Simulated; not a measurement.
# TiSe2 monolayer (1T) under biaxial strain in the plane of the sheet, part 2 of 2

Wanted: the shifts of the zone-centre modes of TiSe2 monolayer (1T) with strain.

DFT PBEsol, scalar-relativistic, plane waves, PAW; PAW set soft_1.

So far. Step 3 (Tight relaxation): The largest force component left is 0.0094 meV/Å, within the tolerances set.

## 4. Zone-centre response at rest

The force constants come from the linear response of the density to a displacement.

The modes at rest are the reference of the series.

input.yaml

```yaml
crystal:
  lattice:
    - [3.466020114, 0.0, 0.0]
    - [-1.733010057, 3.0016614687, 0.0]
    - [0.0, 0.0, 29.9272]
  atoms:
    - { symbol: Ti, position: [0.0, 0.0, 0.3341441899] }
    - { symbol: Se, position: [0.3333333333, 0.6666666667, 0.3859768077] }
    - { symbol: Se, position: [0.6666666667, 0.3333333333, 0.2823115721] }
  periodic: [true, true, false]
kpoints:
  mp_grid: { grid: [15, 15, 1] }
hamiltonian:
  xc: pbesol
  pseudopotentials: { kind: paw, paw: { folder: soft_1 }, xc_functional: pbe }
scf:
  occupations: { method: methfessel_paxton, width: 0.2 }
output:
  eigenvalues: true
phonons:
  method: dfpt
```

Command:

```
> dft run input.yaml --threads 4 --pin off --max-ram 16384MiB --backend cpu --events-out ev --progress --plain --runs-dir out
```

Numbers of over 12 decimals in the logs are rounded to 6 here.

The program printed:

```text
Warning: crystal.symmetry: narrowed to the stabiliser of the run's FFT grids — unitary ops 12 → 6. A phonons.method: dfpt run fills in the rows of the dynamical matrix that it does not solve by its symmetry operations, which is exact only for operations that map its FFT grids onto themselves: filled in by any other, the frequencies could depend on the order in which like atoms are typed, or, by more than the grids' own error, on where the crystal sits among the grids' points. Excluded: 6 operations. The run can therefore solve more perturbations, solve them on more k-points, or both, and cost more. [rest of the remark cut]
[...]
Crystal: 3 atoms, lattice volume = 311.357 Å³
Basis set: ecut = 420 eV, 6059 PW (Γ), exchange–correlation on 48×48×432 points (8 copies of the dense FFT grid, shifted against one another)
Bands: 27, of which v1, the nominal top of the filled ones, is band 22 counted from 1 (21 counted from 0)
Symmetry: 12 space group operations
k-points: 64 of 225 (irreducible under 2 space group operations, time reversal used)
[...]
SCF iter   1: F=—  HF=-13326.240423 eV  |F-HF|=—  |Δ(HF+E_count)|=         —  Δρ=2.23e-2  dr2=1.97e0  ethr=3.10e-3  ⟨swp⟩=11.6  Hψ=10241  notcnv=0
[...]
SCF iter  11: F=-13325.672646 eV  HF=-13325.672646 eV  |F-HF|=5.73e-10  |Δ(HF+E_count)|=   3.72e-9  S|Δr|=    0.00e0  Δρ=4.70e-8  dr2=3.57e-12  ethr=1.00e-12  ⟨swp⟩=14.0  Hψ=12259  notcnv=0
SCF 1 converged in 11 iterations: F = -13325.672646 eV  dr2 = 3.57e-12
[...]
DFPT response loops at Γ: preconditioner auto → none (partly filled bands, converged f_vac=0.772); β = 0.50; Broyden in place of MSR1
SCF converged after 11 iterations
[...]
Free energy (F): -13325.672646 eV
[...]
Internal energy: -13325.674462 eV  (E = F + TS)
E sigma→0 (E₀):  -13325.673100 eV
Entropy (-TS):   0.001816 eV (0.605 meV/atom)
Fermi energy:    -5.320408 eV
Step filling:    the computed levels leave a gap of 0.0000 eV = 0.0 smearing widths at the electron count; against every level under it full and every level over it empty, smearing changes F+E_penalty+E_count by +0.226 meV and its σ→0 estimate by -0.228 meV
[...]
--- Band table (eV; the first three rows and the last of 64) ---
  k-point 0: bands = [... 18 lower, -7.4400, -6.8537, -4.7932, -4.7932, -4.6592, -4.6592, -4.5218, -1.5967, ... 1 higher]
  k-point 1: bands = [... 18 lower, -7.4259, -6.6339, -5.4075, -5.1788, -4.6681, -4.3018, -4.2195, -1.8907, ... 1 higher]
  k-point 2: bands = [... 18 lower, -7.3928, -6.4341, -6.3067, -5.5971, -4.7489, -3.9742, -3.9729, -2.3905, ... 1 higher]
  k-point 63: bands = [... 18 lower, -8.2049, -7.9703, -7.7500, -7.0209, -4.3888, -3.9263, -3.5335, -2.7078, ... 1 higher]
--- Phonons (Γ-DFPT): 6 representative perturbations + reference, on 64 of 225 k-points (Σ response iterations 32) ---
  ASR residual: 1.831e-5 → 0.000e0 eV/Å²; symmetrization residual: 1.070e-5 eV/Å²
  The last average, over the group as it would stand without the narrowing to the FFT grids, took up to 2.489e-6 eV/Å² of the zone centre's force constants
  ASR residual per site (eV/Å²): 1.80e-5 1.83e-5 4.33e-6
  Γ frequencies (cm⁻¹): 0.00 0.00 0.00 136.90 136.90 141.57 141.57 194.55 308.35
  non-analytic LO–TO correction: not included (Born effective charges unavailable; polar crystals: no LO–TO splitting at Γ)
```

Elapsed: 3.6 min, on 4 threads of Arm Neoverse N1, shared host; peak memory 2 GiB; 14 min of CPU time.

This step gave:

```
sum-rule residual before enforcement                    : 1.83e-5 eV/Å²
point group                                             : -3m
highest optical mode at the zone centre (no LO-TO term) : 308.4 cm⁻¹
lowest optical zone-centre mode                         : 136.9 cm⁻¹
```

Patterns of degenerate modes are one choice out of their space. Modes at Γ, with each element's share of the kinetic energy:

```
mode  frequency (cm⁻¹)  symmetry  Ti %  Se %
   1               0.0  acoustic    23    77
   2               0.0  acoustic    23    77
   3               0.0  acoustic    23    77
   4             136.9        Eg     0   100
   5             136.9        Eg     0   100
   6             141.6        Eu    77    23
   7             141.6        Eu    77    23
   8             194.6       A1g     0   100
   9             308.4       A2u    77    23
```

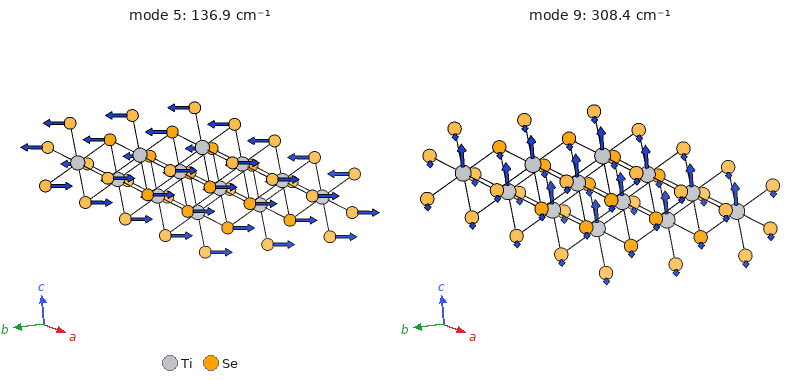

Displacement patterns of modes 5 and 9 at Γ; arrows are exaggerated. 3×2×1 cells are drawn. Some periodic images of atoms are drawn too.

Before it was imposed, the acoustic sum rule was missed by 1.8e-5 eV/Å². Small misses are needed for a sound result but don't prove that mesh and cutoff are converged. The lowest optical mode is real, 137 cm⁻¹.

## 5. Relaxation of a member: biaxial strain of +5 % in the plane of the sheet

The cell takes a biaxial strain of +5 % in the plane of the sheet. The cell is held, and the atoms relax in it.

input.yaml, the sections that differ from step 4:

```yaml
crystal:
  lattice:
    - [3.6393211197, 0.0, 0.0]
    - [-1.8196605599, 3.1517445421, 0.0]
    - [0.0, 0.0, 29.9272]
  atoms:
    - { symbol: Ti, position: [0.0, 0.0, 0.3341441899] }
    - { symbol: Se, position: [0.3333333333, 0.6666666667, 0.383906371] }
    - { symbol: Se, position: [0.6666666667, 0.3333333333, 0.2843820088] }
  periodic: [true, true, false]
output:
  forces: true
  stress: true
  eigenvalues: true
relax:
  adjacent_minimum: "off"
  f_tol: 0.001
  max_steps: 60
# kpoints, hamiltonian, scf: as in step 4
# phonons: removed
```

The program printed:

```text
[...]
--- Relaxed structure (7 steps of the walk, 7 accepted, 0 SCFs on fresh bases) ---
  F+E_penalty+E_count = -13325.55669859 eV   max|allowed force component| = 4.137e-6 eV/Å
  cell:  # Å, volume = 343.2713 Å³
    - [3.639321, 2.886757468422169e-11, 0.0]
    - [-1.819661, 3.151745, 0.0]
    - [0.0, 0.0, 29.9272]
  atoms:
    - { symbol: Ti, position: [0, 0, 0.3341441899] }
    - { symbol: Se, position: [0.333333, 0.666667, 0.383399] }
    - { symbol: Se, position: [0.666667, 0.333333, 0.284890] }
[key lines of the parts left out:]
SCF converged after 3 iterations
Free energy (F): -13325.556699 eV
Fermi energy:    -5.439292 eV
P = ½ c Tr σ = -3.2810 N/m
```

Run time: 46 s. Hardware: 4 threads; peak memory 0.76 GiB.

Relaxation path:

```csv
step,energy less that of the first step (eV),largest force component (eV/Å)
1,0.0000,0.1473
2,-0.0003,0.1388
3,-0.0022,0.0022
4,-0.0022,0.0023
5,-0.0022,0.0020
6,-0.0022,0.0000
7,-0.0022,0.0000
```

The run keeps the 12 symmetry operations that it works with, so distortions that break them were not tested.

The atoms that moved most (Å):

```
atom     dx     dy      dz  length
 Se2  0.000  0.000  -0.015   0.015
 Se3  0.000  0.000   0.015   0.015
```

The relaxed structure:

```
Ti Se
1.0
     3.63932    0.00000    0.00000
    -1.81966    3.15174    0.00000
     0.00000    0.00000   29.92720
Ti Se
1 2
Cartesian
  0.0000 0.0000 10.0000
  0.0000 2.1012 11.4740
  1.8197 1.0506 8.5260
```

This step gave:

| Quantity | Value |
| --- | --- |
| area per atom | 3.823 Å² |

The largest force component left is 0.0041 meV/Å.

## 6. Zone-centre modes of the member: biaxial strain of +5 % in the plane of the sheet

The zone-centre modes follow for biaxial strain of +5 % in the plane of the sheet.

input.yaml, the sections that differ from step 5:

```yaml
crystal:
  lattice:
    - [3.6393211196, 0.0, 0.0]
    - [-1.8196605598, 3.1517445421, 0.0]
    - [0.0, 0.0, 29.9272]
  atoms:
    - { symbol: Ti, position: [0.0, 0.0, 0.3341441899] }
    - { symbol: Se, position: [0.3333333333, 0.6666666667, 0.3833986854] }
    - { symbol: Se, position: [0.6666666667, 0.3333333333, 0.2848896944] }
  periodic: [true, true, false]
output:
  eigenvalues: true
phonons:
  method: dfpt
# kpoints, hamiltonian, scf: as in step 5
# relax: removed
```

The program printed:

```text
[...]
Crystal: 3 atoms, lattice volume = 343.271 Å³
Basis set: ecut = 420 eV, 6641 PW (Γ), exchange–correlation on 50×50×432 points (8 copies of the dense FFT grid, shifted against one another)
Bands: 27, of which v1, the nominal top of the filled ones, is band 22 counted from 1 (21 counted from 0)
Symmetry: 12 space group operations
k-points: 64 of 225 (irreducible under 2 space group operations, time reversal used)
[...]
SCF iter   1: F=—  HF=-13326.197346 eV  |F-HF|=—  |Δ(HF+E_count)|=         —  Δρ=2.55e-2  dr2=2.74e0  ethr=3.10e-3  ⟨swp⟩=10.9  Hψ=9746  notcnv=0
[...]
SCF iter  12: F=-13325.556699 eV  HF=-13325.556699 eV  |F-HF|=1.64e-11  |Δ(HF+E_count)|=   1.43e-9  S|Δr|=    0.00e0  Δρ=1.63e-8  dr2=7.21e-13  ethr=1.00e-12  ⟨swp⟩=12.9  Hψ=10991  notcnv=0
SCF 1 converged in 12 iterations: F = -13325.556699 eV  dr2 = 7.21e-13
[...]
SCF converged after 12 iterations
[...]
Free energy (F): -13325.556699 eV
[...]
Internal energy: -13325.561633 eV  (E = F + TS)
E sigma→0 (E₀):  -13325.557932 eV
Entropy (-TS):   0.004935 eV (1.645 meV/atom)
Fermi energy:    -5.439291 eV
[...]
--- Band table (eV; the first three rows and the last of 64) ---
  k-point 0: bands = [... 18 lower, -7.9597, -6.5660, -5.2512, -5.2512, -5.1684, -5.1684, -4.5720, -2.0196, ... 1 higher]
  k-point 1: bands = [... 18 lower, -7.9440, -6.4351, -5.8354, -5.6284, -4.9955, -4.8128, -4.4245, -2.2916, ... 1 higher]
  k-point 2: bands = [... 18 lower, -7.9022, -6.6814, -6.2137, -6.0218, -5.0181, -4.4920, -4.2174, -2.7576, ... 1 higher]
  k-point 63: bands = [... 18 lower, -8.2552, -8.0475, -7.7834, -6.9382, -4.7379, -4.2564, -4.1738, -3.0003, ... 1 higher]
[...]
ASR residual: 3.254e-5 → 0.000e0 eV/Å²; symmetrization residual: 1.253e-5 eV/Å²
[...]
ASR residual per site (eV/Å²): 3.25e-5 1.33e-5 1.06e-5
  Γ frequencies (cm⁻¹): 0.00 0.00 0.00 125.07 125.07 136.56 136.56 183.72 269.87
[...]
```

It took 4.5 min on 4 threads; peak memory 2.2 GiB; 17 min of CPU time.

Numbers from this step:

- sum-rule residual before enforcement: 3.25e-5 eV/Å²
- highest optical mode at the zone centre (no LO-TO term): 269.9 cm⁻¹
- lowest optical zone-centre mode: 125.1 cm⁻¹

Patterns of degenerate modes are one choice out of their space. The modes at Γ (shares of kinetic energy by element, %):

```csv
mode,frequency (cm⁻¹),symmetry,Ti %,Se %
1,0.0,acoustic,23,77
2,0.0,acoustic,23,77
3,0.0,acoustic,23,77
4,125.1,Eu,77,23
5,125.1,Eu,77,23
6,136.6,Eg,0,100
7,136.6,Eg,0,100
8,183.7,A1g,0,100
9,269.9,A2u,77,23
```

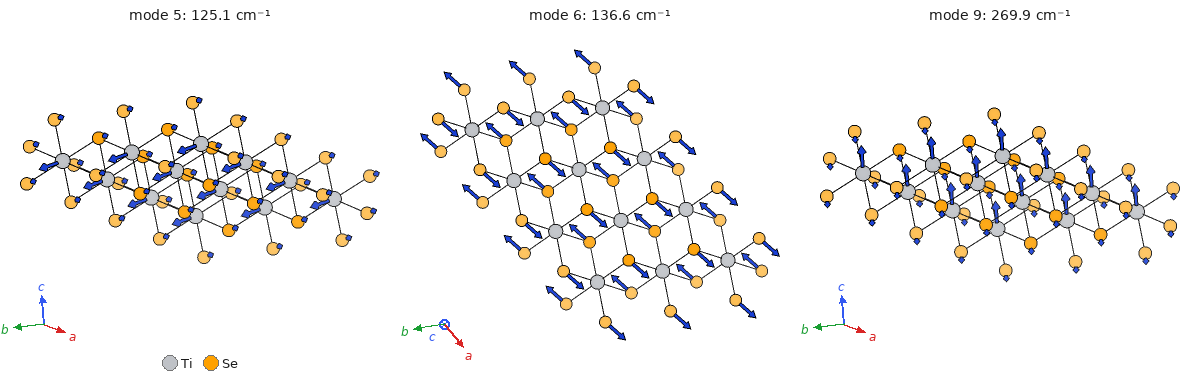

Displacement patterns of modes 5, 6 and 9 at Γ; arrows are exaggerated. 3×2×1 cells are drawn. Some periodic images of atoms are drawn too.

The lowest optical mode is real, 125 cm⁻¹, and the highest lies at 269.9 cm⁻¹.

Between step 4 and this run (strain 5 %) the value for the highest optical mode at the zone centre (no LO-TO term) moves from 308 cm⁻¹ to 270 cm⁻¹ (-12 %).

## 7. Relaxation of a member: biaxial strain of -3 % in the plane of the sheet

The cell takes a biaxial strain of -3 % in the plane of the sheet. The cell is held, and the atoms relax in it.

input.yaml, the sections that differ from step 6:

```yaml
crystal:
  lattice:
    - [3.3620395105, 0.0, 0.0]
    - [-1.6810197552, 2.9116116247, 0.0]
    - [0.0, 0.0, 29.9272]
  atoms:
    - { symbol: Ti, position: [0.0, 0.0, 0.3341441899] }
    - { symbol: Se, position: [0.3333333333, 0.6666666667, 0.3869999332] }
    - { symbol: Se, position: [0.6666666667, 0.3333333333, 0.2812884466] }
  periodic: [true, true, false]
output:
  forces: true
  stress: true
  eigenvalues: true
relax:
  adjacent_minimum: "off"
  f_tol: 0.001
  max_steps: 60
# kpoints, hamiltonian, scf: as in step 6
# phonons: removed
```

The program printed:

```text
[...]
Crystal: 3 atoms, lattice volume = 292.956 Å³
Basis set: ecut = 420 eV, 5765 PW (Γ), exchange–correlation on 48×48×432 points (8 copies of the dense FFT grid, shifted against one another)
Bands: 27, of which v1, the nominal top of the filled ones, is band 22 counted from 1 (21 counted from 0)
Symmetry: 12 space group operations
[...]
--- Relaxed structure (4 steps of the walk, 4 accepted, 0 SCFs on fresh bases) ---
  F+E_penalty+E_count = -13325.62445423 eV   max|allowed force component| = 8.527e-4 eV/Å
  cell:  # Å, volume = 292.9560 Å³
    - [3.362040, -2.8867513675506664e-11, 0.0]
    - [-1.681020, 2.911612, 0.0]
    - [0.0, 0.0, 29.9272]
  atoms:
    - { symbol: Ti, position: [0, 0, 0.3341441899] }
    - { symbol: Se, position: [0.333333, 0.666667, 0.387522] }
    - { symbol: Se, position: [0.666667, 0.333333, 0.280766] }
[key lines of the parts left out:]
SCF converged after 4 iterations
Free energy (F): -13325.624454 eV
Fermi energy:    -5.193299 eV
P = ½ c Tr σ = 2.6098 N/m
```

Wall time 23 s (4 threads); peak memory 0.7 GiB.

Step by step:

| step | energy less that of the first step (eV) | largest force component (eV/Å) |
| --- | --- | --- |
| 1 | 0.0000 | 0.1839 |
| 2 | -0.0023 | 0.0820 |
| 3 | -0.0029 | 0.0008 |
| 4 | -0.0029 | 0.0009 |

The run keeps the 12 symmetry operations that it works with, so distortions that break them were not tested.

The atoms that moved most (Å):

```csv
atom,dx,dy,dz,length
Se2,0.000,0.000,0.016,0.016
Se3,0.000,0.000,-0.016,0.016
```

Final coordinates:

```xyz
3
Lattice="3.3620 0.0000 0.0000 -1.6810 2.9116 0.0000 0.0000 0.0000 29.9272" Properties=species:S:1:pos:R:3
Ti    0.0000    0.0000   10.0000
Se    0.0000    1.9411   11.5975
Se    1.6810    0.9705    8.4025
```

Numbers from this step:

```
area per atom : 3.263 Å²
```

The largest force component left is 0.85 meV/Å.

## 8. Modes of this member: biaxial strain of -3 % in the plane of the sheet

The zone-centre modes follow for biaxial strain of -3 % in the plane of the sheet.

input.yaml, the sections that differ from step 7:

```yaml
crystal:
  lattice:
    - [3.3620395105, 0.0, 0.0]
    - [-1.6810197552, 2.9116116247, 0.0]
    - [0.0, 0.0, 29.9272]
  atoms:
    - { symbol: Ti, position: [0.0, 0.0, 0.3341441899] }
    - { symbol: Se, position: [0.3333333333, 0.6666666667, 0.3875221244] }
    - { symbol: Se, position: [0.6666666667, 0.3333333333, 0.2807662554] }
  periodic: [true, true, false]
output:
  eigenvalues: true
phonons:
  method: dfpt
# kpoints, hamiltonian, scf: as in step 7
# relax: removed
```

The program printed:

```text
[...]
Crystal: 3 atoms, lattice volume = 292.956 Å³
Basis set: ecut = 420 eV, 5765 PW (Γ), exchange–correlation on 48×48×432 points (8 copies of the dense FFT grid, shifted against one another)
Bands: 27, of which v1, the nominal top of the filled ones, is band 22 counted from 1 (21 counted from 0)
Symmetry: 12 space group operations
[...]
k-point 2: bands = [... 18 lower, -7.0110, -6.4686, -6.0932, -5.2835, -4.6217, -3.7875, -3.5994, -2.1440, ... 1 higher]
  k-point 63: bands = [... 18 lower, -8.1963, -7.8833, -7.7073, -7.0374, -4.1667, -3.7459, -3.0679, -2.5200, ... 1 higher]
[...]
ASR residual: 3.668e-5 → 0.000e0 eV/Å²; symmetrization residual: 1.266e-5 eV/Å²
[...]
ASR residual per site (eV/Å²): 3.67e-5 7.97e-6 2.72e-5
  Γ frequencies (cm⁻¹): 0.00 0.00 0.00 136.11 136.11 184.03 184.03 199.42 326.65
[...]
[key lines of the parts left out:]
SCF converged after 11 iterations
Free energy (F): -13325.624454 eV
Fermi energy:    -5.193310 eV
```

Wall time 3.2 min (4 threads); peak memory 1.9 GiB.

This step gave:

```
sum-rule residual before enforcement                    : 3.67e-5 eV/Å²
highest optical mode at the zone centre (no LO-TO term) : 326.6 cm⁻¹
lowest optical zone-centre mode                         : 136.1 cm⁻¹
```

Patterns of degenerate modes are one choice out of their space. The modes at Γ (shares of kinetic energy by element, %):

```
mode  frequency (cm⁻¹)  symmetry  Ti %  Se %
   1               0.0  acoustic    23    77
   2               0.0  acoustic    23    77
   3               0.0  acoustic    23    77
   4             136.1        Eg     0   100
   5             136.1        Eg     0   100
   6             184.0        Eu    77    23
   7             184.0        Eu    77    23
   8             199.4       A1g     0   100
   9             326.6       A2u    77    23
```

The lowest optical mode is real, 136 cm⁻¹, and the highest lies at 326.6 cm⁻¹.

Between step 4 and this run (strain -3 %) the value for the highest optical mode at the zone centre (no LO-TO term) moves from 308 cm⁻¹ to 327 cm⁻¹ (+6 %).

## 9. The series together

The members are set side by side, also those not shown above.

Energies are extrapolated to zero smearing, and E0 is that at rest; the cell is clamped and the atoms are relaxed; all runs use 15×15×1 k points and Methfessel-Paxton smearing of 0.2 eV. State of the crystal along the series:

```
strain (%)  E - E0 (meV/atom)
        -3              16.12
        -2              7.042
        -1              1.715
         0                  0
         1              1.705
         2              6.557
         3              14.34
         4              24.95
         5              38.39
```

Optical modes are counted from below at rest and tracked from member to member by their patterns, and modes that stay within 0.3 cm⁻¹ of each other stand once; labels, where given, are those at rest; the cell is clamped and the atoms are relaxed; all runs use 15×15×1 k points and Methfessel-Paxton smearing of 0.2 eV. Optical modes along the series:

```csv
strain (%),optical mode 1 Eg (cm⁻¹),optical mode 2 Eu (cm⁻¹),optical mode 3 A1g (cm⁻¹),optical mode 4 A2u (cm⁻¹)
-3,136.1,184,199.4,326.6
-2,136.4,172.6,198,321.1
-1,136.7,157.2,196.6,315
0,136.9,141.6,194.6,308.4
1,137.1,131.8,191.9,301.2
2,137.2,129.2,189.2,293.8
3,137.2,130.6,187.1,286.1
4,137,131.4,185.4,278.1
5,136.6,125.1,183.7,269.9
```

Value and slope at zero strain of a cubic (a lower polynomial where under five rows exist) through the rows within 2 % of rest. Slopes at rest:

```csv
mode,frequency (cm⁻¹),shift per percent of strain (cm⁻¹)
optical mode 1 Eg,136.9,0.2
optical mode 2 Eu,142,-13.31
optical mode 3 A1g,194.5,-2.41
optical mode 4 A2u,308.4,-6.9
```

## 10. Summary of results

* members: 9
* highest optical mode at the zone centre (no LO-TO term), at rest: 308.4 cm⁻¹
* optical mode 1 Eg, shift per percent: 0.20 cm⁻¹
* optical mode 2 Eu, shift per percent: -13.31 cm⁻¹
* optical mode 3 A1g, shift per percent: -2.41 cm⁻¹
* optical mode 4 A2u, shift per percent: -6.90 cm⁻¹

What this shows: Within 2 % of rest optical mode 2 Eu and optical mode 3 A1g bend away from a straight line, so a single slope holds only near rest. These are harmonic frequencies at zero temperature: anharmonic shifts, linewidths and thermal expansion are left out. With no gap, or one that is small against the smearing, the frequencies hang on the k mesh and the smearing, most of all near Kohn anomalies. A semilocal functional can close a gap that the real compound would have, so the metallic treatment may be an artefact of the level. The starting cell was built on a prototype and not taken from a measurement. The PAW files were made for PBE; the program adapts parts of them to the functional of the run, but their partial waves stay those of PBE, an approximation that was not tested in this session. Only the zone centre was solved, so an instability at another wavevector cannot show here.

[Logs are printed without paths, hosts, clocks, repeated set-up lines and the standing remarks that a program may print on its own settings, such as how far it seeks lower states.]

[Hosts, paths, dates, database ids (printed as entryN), source tags and the programs' standing remarks are cut or masked in the printed files.]
